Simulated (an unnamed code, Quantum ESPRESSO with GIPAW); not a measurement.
# The ²⁹Si spectrum of amorphous Si₁₃Ge₃O₃₂

Amorphous germanium-doped silica of composition Si₁₃Ge₃O₃₂, as a cell of 48 atoms that classical molecular dynamics quenched from the melt and PBE relaxed. GIPAW shieldings (PBE, Quantum ESPRESSO) of its 13 Si atoms became shifts by a line fitted to 11 measured values of crystals (zero: tetramethylsilane), with a scatter of 1.4 ppm. The spectrum is drawn for fast spinning at 18.8 T, each atom's line broadened by 4 ppm.

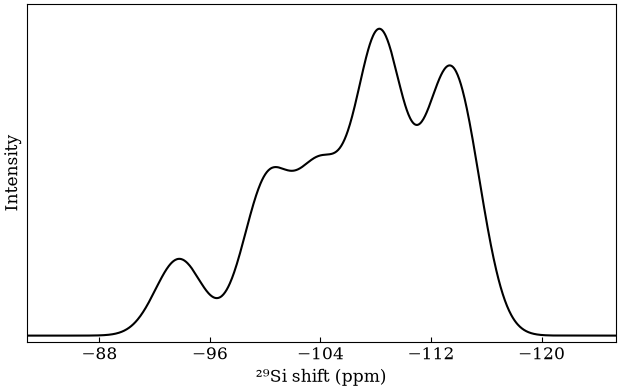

The isotropic shifts run from −93.8 to −114.3 ppm. Each atom has its own shift. A real glass has so many that they merge into a smooth band; with 13 atoms single humps mean little.

Values given without a source come from calculations.

Wall times in the study that this comes from, which may hold more runs than are used here (PBE, Si13Ge3O32, 48 atoms), on shared hosts:

| program | run | k-mesh | cutoff | hardware | wall time |
| --- | --- | --- | --- | --- | --- |
| unnamed code | cell relaxation | 2×2×2 | 420 eV | 6 threads of Intel Xeon at 2.30GHz | 1.7 min |
| unnamed code | SCF and fields at the nuclei | 2×2×2 | 420 eV | 6 threads of Intel Xeon at 2.30GHz | 23 s |

Each time is that of one step. Some steps read the files of earlier runs, which need not all be listed here.

[This study's Quantum ESPRESSO runs used a patched development version (8.0dev).]
